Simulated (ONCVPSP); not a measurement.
**Zinc: generating and testing an ONCV potential**

Task: generate the file, and judge it by its errors in other configurations, its logarithmic derivatives, its ghosts and its cutoff.

The numbers are computed with ONCVPSP 4.0.1.1 (patched build) (PBE, scalar-relativistic, spin-unpolarised reference atom).

## Step 1: Settings

The settings as typed:

| Item | Value |
| --- | --- |
| element | zinc (Zn, Z = 30) |
| type | optimised norm-conserving Vanderbilt (ONCV) |
| frozen core | [Ne] |
| valence charge | 20 |
| reference configuration | 3s2 3p6 3d10 4s2 |
| partial waves | 3s+4s: rc 1.00 bohr, ncon 4, nbas 7, qcut 14 1/bohr, 2 projectors; 3p: rc 1.10 bohr, ncon 3, nbas 7, qcut 14.7 1/bohr, 2 projectors, debl 2 Ha; 3d: rc 1.00 bohr, ncon 5, nbas 9, qcut 16.3 1/bohr, local |
| local potential | the d channel |
| core correction | not asked for |

An earlier all-electron run gives the scale for the radii.

All-electron outer shells of the reference configuration (PBE, scalar-relativistic, ld1.x):

```csv
shell,level (eV),outermost node (bohr),outermost maximum (bohr)
2p,-1004.03,–,0.15
3s,-129.23,0.28,0.59
3p,-83.40,0.25,0.59
3d,-10.14,–,0.57
4s,-5.98,0.85,2.09
4p,-1.12,0.92,3.08
```

## Step 2: Generating the potential

Contents of Zn.dat:

```
# ATOM AND REFERENCE CONFIGURATION
# atsym  z   nc   nv     iexc    psfile
  Zn 30.00    3    4        4      upf
#
#   n    l    f
    1    0    2.00
    2    0    2.00
    2    1    6.00
    3    0    2.00
    3    1    6.00
    3    2   10.00
    4    0    2.00
#
# PSEUDOPOTENTIAL AND OPTIMIZATION
# lmax
    2
#
#   l,   rc,      ep,       ncon, nbas, qcut
    0    1.00    0.00    4    7   14.00
    1    1.10    0.00    3    7   14.70
    2    1.00    0.00    5    9   16.30
#
# LOCAL POTENTIAL
# lloc, lpopt,  rc(5),   dvloc0
    2    5    1.00    0.00
#
# VANDERBILT-KLEINMAN-BYLANDER PROJECTORs
# l, nproj, debl
    0    2    1.90
    1    2    2.00
    2    0    1.60
#
# MODEL CORE CHARGE
# icmod, fcfact, rcfact
    0    0.00    0.00
#
# LOG DERIVATIVE ANALYSIS
# epsh1, epsh2, depsh
   -6.00    5.00    0.04
#
# OUTPUT GRID
# rlmax, drl
    6.00    0.01
#
# TEST CONFIGURATIONS
# ncnf
    4
# nvcnf
#   n    l    f
    4
    3    0    2.00
    3    1    6.00
    3    2   10.00
    4    0    1.00
#
    4
    3    0    2.00
    3    1    6.00
    3    2   10.00
    4    0    0.00
#
    4
    3    0    2.00
    3    1    6.00
    3    2    9.00
    4    0    0.00
#
    5
    3    0    2.00
    3    1    6.00
    3    2   10.00
    4    0    0.00
    4    1    2.00
#
```

On the command line:

```
$ oncvpsp.x < Zn.dat > Zn.out
```

Output in Zn.out (without the consistency checks and plot data):

```text
ONCVPSP  (Optimized Norm-Conservinng Vanderbilt PSeudopotential)
scalar-relativistic version 4.0.1.1, modified

#   n    l    f        energy (Ha)
    1    0    2.00    -3.5006446E+02
    2    0    2.00    -4.2567923E+01
    2    1    6.00    -3.6897366E+01
    3    0    2.00    -4.7492011E+00
    3    1    6.00    -3.0649849E+00
    3    2   10.00    -3.7265387E-01
    4    0    2.00    -2.1971926E-01

Reference configufation results
  iterations    29
  all-electron total energy (Ha)   -1.79601874D+03

Begin loop to  construct optimized pseudo wave functions
and semi-local pseudopoentials for all angular momenta

Calculating optimized projector #   1

 for l=   0

    Fraction of norm inside rc  0.891512
    Optimizing pswf for qcut=  14.01 a_B^-1,  ecut=  98.08 Ha
    Residual kinetic energy error=  3.45D-07 Ha

    Energy error per electron        Cutoff
         Ha          eV             Ha
         0.01000     0.27211       50.22
         0.00100     0.02721       64.09
         0.00010     0.00272       75.29
         0.00001     0.00027       84.44

Calculating optimized projector #   2

 for l=   0

    Fraction of norm inside rc  0.026953
    Optimizing pswf for qcut=  14.01 a_B^-1,  ecut=  98.08 Ha
    Residual kinetic energy error=  7.00D-08 Ha

    Energy error per electron        Cutoff
         Ha          eV             Ha
         0.01000     0.27211       33.08
         0.00100     0.02721       52.83
         0.00010     0.00272       67.71
         0.00001     0.00027       79.54

WARNING wellstate: negative energy specified for n= 4 l=  1
WARNING scattering state with energy  0.25000000
WARNING will be used for the first projector

   Wellstate for l =  1  n =  4
     eigenvalue =   0.2500
     asymptotic potential =   0.7500
     half-point radius =  3.0736

Calculating optimized projector #   1

 for l=   1

    Fraction of norm inside rc  0.901571
    Optimizing pswf for qcut=  14.70 a_B^-1,  ecut= 108.00 Ha
    Residual kinetic energy error=  6.94D-09 Ha

    Energy error per electron        Cutoff
         Ha          eV             Ha
         0.01000     0.27211       40.49
         0.00100     0.02721       51.40
         0.00010     0.00272       61.33
         0.00001     0.00027       68.90

Calculating optimized projector #   2

 for l=   1

    Fraction of norm inside rc  0.040046
    Optimizing pswf for qcut=  14.70 a_B^-1,  ecut= 108.00 Ha
    Residual kinetic energy error=  8.26D-10 Ha

    Energy error per electron        Cutoff
         Ha          eV             Ha
         0.01000     0.27211       29.32
         0.00100     0.02721       41.48
         0.00010     0.00272       52.18
         0.00001     0.00027       61.61

Calculating optimized projector #   1

 for l=   2

    Fraction of norm inside rc  0.674502
    Optimizing pswf for qcut=  16.30 a_B^-1,  ecut= 132.81 Ha
    Residual kinetic energy error=  1.05D-05 Ha

    Energy error per electron        Cutoff
         Ha          eV             Ha
         0.01000     0.27211       91.48
         0.00100     0.02721      108.00
         0.00010     0.00272      120.83
         0.00001     0.00027      134.90

Construct Vanderbilt / Kleinmman-Bylander projectors

B matrix Hermiticity error, ll=   0
   1   2    5.6958E-04

  Orthonormal projector coefficients -2.3135E+01  2.2935E+01

B matrix Hermiticity error, ll=   1
   1   2    4.3012E-04

  Orthonormal projector coefficients  1.4678E+01 -6.2580E+00

Pseudoatom total energy -225.653471

Diagnostic tests using Vanderbilt-Kleinman-Bylander pseudopotentials
  1 or more projectors used as specified by nproj input data

   l    rcore       rmatch      e in        delta e   norm test  slope test

   0   1.0049241   1.0354358  -4.7492011   0.0000104   1.0001437   1.0001467
   0   1.0049241   1.0354358  -0.2197193   0.0000115   1.0000966   1.0000809

   1   1.1058621   1.1394384  -3.0649849  -0.0000289   1.0002820   1.0002895
   1   1.1058621   1.1394384   0.2500000   0.0000119   1.0003118   1.0003118

   2   1.0049241   1.0354358  -0.3726539  -0.0000053   0.9999969   1.0000108

 Testing for bound ghosts
   n   l    E NL Schr. Eq   E Basis Diag.   E Cutoff

       0                      -16.979935    187.54  WARNING - GHOST(-)
   1   0       -4.749191       -4.749131    187.54
   2   0       -0.219708        0.147526    187.54

   2   1       -3.065014       -3.064953    182.77

 Testing for highly-localized positive-energy ghosts
       l    <radius>/rc     E Basis Diag.   E Cutoff

Test configuration 0

   n   l     f        eae           eps        diff
   1   0  2.0000 -350.06445616
   2   0  2.0000  -42.56792348
   2   1  6.0000  -36.89736575
   3   0  2.0000   -4.74920109   -4.74919069    1.04D-05
   3   1  6.0000   -3.06498485   -3.06501374   -2.89D-05
   3   2 10.0000   -0.37265387   -0.37265918   -5.30D-06
   4   0  2.0000   -0.21971926   -0.21970774    1.15D-05

    Total energies and differences
      AE_ref= -1.79601874D+03  AE_tst= -1.79601874D+03  dif=  0.00D+00
      PS_ref= -2.25653471D+02  PS_tst= -2.25653471D+02  dif=  1.71D-13
      PSP excitation error= -1.71D-13

Test configuration 1

   n   l     f        eae           eps        diff
   1   0  2.0000 -350.42135238
   2   0  2.0000  -42.91734076
   2   1  6.0000  -37.24740084
   3   0  2.0000   -5.10449800   -5.10417326    3.25D-04
   3   1  6.0000   -3.42081080   -3.42054365    2.67D-04
   3   2 10.0000   -0.72618666   -0.72624722   -6.06D-05
   4   0  1.0000   -0.51441851   -0.51437592    4.26D-05

    Total energies and differences
      AE_ref= -1.79601874D+03  AE_tst= -1.79565534D+03  dif=  3.63D-01
      PS_ref= -2.25653471D+02  PS_tst= -2.25290025D+02  dif=  3.63D-01
      PSP excitation error= -4.50D-05

Test configuration 2

   n   l     f        eae           eps        diff
   1   0  2.0000 -350.83756540
   2   0  2.0000  -43.32207430
   2   1  6.0000  -37.65307431
   3   0  2.0000   -5.51656336   -5.51583648    7.27D-04
   3   1  6.0000   -3.83325218   -3.83258976    6.62D-04
   3   2 10.0000   -1.13393886   -1.13409480   -1.56D-04

    Total energies and differences
      AE_ref= -1.79601874D+03  AE_tst= -1.79497759D+03  dif=  1.04D+00
      PS_ref= -2.25653471D+02  PS_tst= -2.24612280D+02  dif=  1.04D+00
      PSP excitation error= -3.78D-05

Test configuration 3

   n   l     f        eae           eps        diff
   1   0  2.0000 -351.62881192
   2   0  2.0000  -44.13272502
   2   1  6.0000  -38.46184034
   3   0  2.0000   -6.28704514   -6.28967182   -2.63D-03
   3   1  6.0000   -4.59603184   -4.59834361   -2.31D-03
   3   2  9.0000   -1.86385530   -1.86519698   -1.34D-03

    Total energies and differences
      AE_ref= -1.79601874D+03  AE_tst= -1.79348800D+03  dif=  2.53D+00
      PS_ref= -2.25653471D+02  PS_tst= -2.23121826D+02  dif=  2.53D+00
      PSP excitation error= -9.05D-04

Test configuration 4

   n   l     f        eae           eps        diff
   1   0  2.0000 -350.21604895
   2   0  2.0000  -42.71095893
   2   1  6.0000  -37.04090446
   3   0  2.0000   -4.90057080   -4.90024064    3.30D-04
   3   1  6.0000   -3.21675514   -3.21649510    2.60D-04
   3   2 10.0000   -0.52061130   -0.52072929   -1.18D-04
   4   1  2.0000   -0.10519490   -0.10519780   -2.90D-06

    Total energies and differences
      AE_ref= -1.79601874D+03  AE_tst= -1.79563073D+03  dif=  3.88D-01
      PS_ref= -2.25653471D+02  PS_tst= -2.25265435D+02  dif=  3.88D-01
      PSP excitation error= -1.91D-05
```

Run time: 4.2 s. Hardware: 1 thread of Neoverse-N1, shared host.

The projector energies used in the p channel were -3.065, 0.250 Ha; the program set a typed value aside.

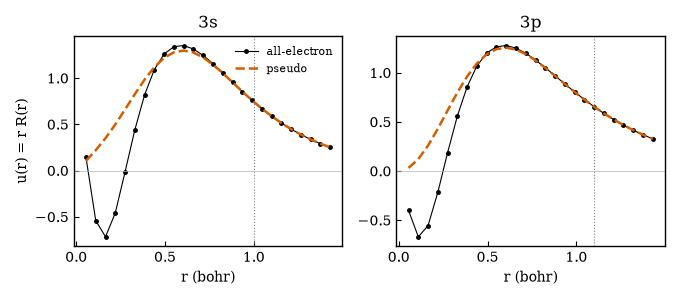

Bound waves of the atom and their pseudo partners (3s, 3p), with the matching radii dotted. The curves join 26 sampled radii, too few to resolve the innermost nodes.

## Step 3: The configuration tests of the same run

Energies count from the reference configuration 3s2 3p6 3d10 4s2; the error is all-electron less pseudo.

| valence configuration | charge | ΔE all-electron (eV) | error AE − PS (meV) |
| --- | --- | --- | --- |
| 3s2 3p6 3d10 4s1 | +1 | 9.889 | -1.2 |
| 3s2 3p6 3d10 4s0 | +2 | 28.331 | -1.0 |
| 3s2 3p6 3d9 4s0 | +3 | 68.865 | -25 |
| 3s2 3p6 3d10 4s0 4p2 | 0 | 10.558 | -0.5 |

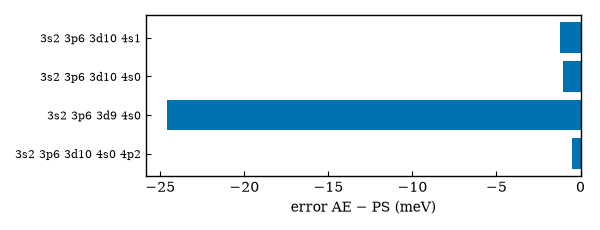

Error of the potential in each test configuration.

## Step 4: Does it scatter like the atom?

Taken from the files of the generation run. The phase is arctan(r·R′/R) of the radial function R, unwrapped, with energies in Ha. A pole is an energy at which the radial function vanishes at the test radius. The pseudo phase is shifted by a multiple of π to meet the all-electron one at the reference energy. Levels narrower than the energy grid can be missing from the poles. The last column is the largest difference on the grid between −0.5 and +0.5 Ha.

| channel | radius (bohr) | reference (Ha) | poles AE | poles PS | window around the reference with phases within 0.05 rad (Ha) | largest difference near zero (rad) |
| --- | --- | --- | --- | --- | --- | --- |
| s | 1.02 | -0.22 | -3.04 | -3.04 | the whole range | 0.000 |
| p | 1.12 | -3.06 | -1.94 | -1.94 | the whole range | 0.000 |
| d | 1.02 | -0.37 | 1.51 | 1.61 | below 3.6 | 0.004 |

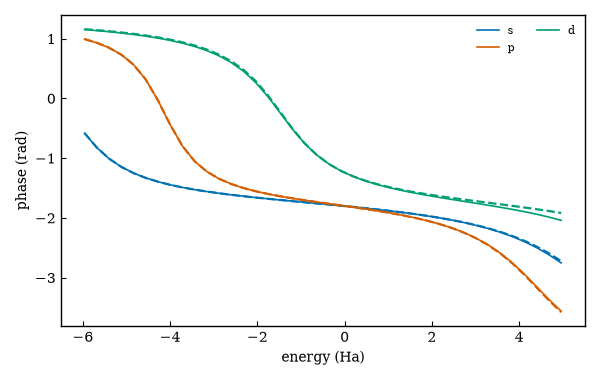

Phases by channel: all-electron solid, pseudo dashed.

## Step 5: Convergence and ghost test

Read off the output, the cutoffs (Ha) at which the residual kinetic energy of the hardest occupied pseudo-wave falls to 1 and 0.1 mHa per electron: 108 Ha and 121 Ha.

The program's own ghost test: GHOST(-) flagged for s at -462.0 eV; no localised positive-energy state flagged.

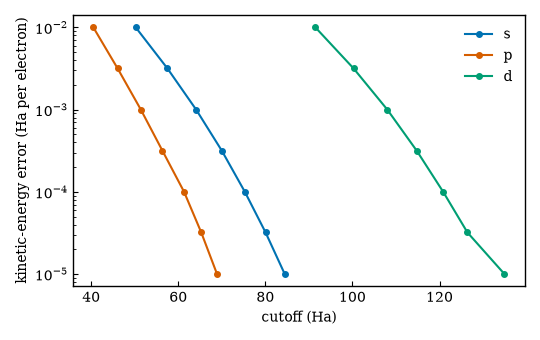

Convergence profile of the first projector's wave in each channel.

## Step 6: Summary of results

| quantity | value |
| --- | --- |
| cutoffs for 1 and 0.1 mHa per electron, occupied waves | 108 Ha and 121 Ha |
| bound ghosts | s at -462.05 eV |
| GHOST(+) flags | none at low energy |
| largest test error (AE − PS) | -25 meV, for 3s2 3p6 3d9 4s0 |
| largest phase difference near zero energy, channels read | 0.004 rad |
| projector energies reset by the program | p: -3.065, 0.250 Ha |

In words: It has a bound ghost (s), a state that the atom doesn't have, and that rules the file out. By total energies transferability is good: the largest error is 25 meV on 68.9 eV, for 3s2 3p6 3d9 4s0. Atomic tests can pass in spite of a ghost, since they solve only for the levels asked. It counts as very hard, with 108 Ha needed at the looser tolerance. At the looser tolerance the 3d wave is the slowest; 3s needs 64 Ha. Near zero energy the phases of the channels with partial waves agree within 0.004 rad.
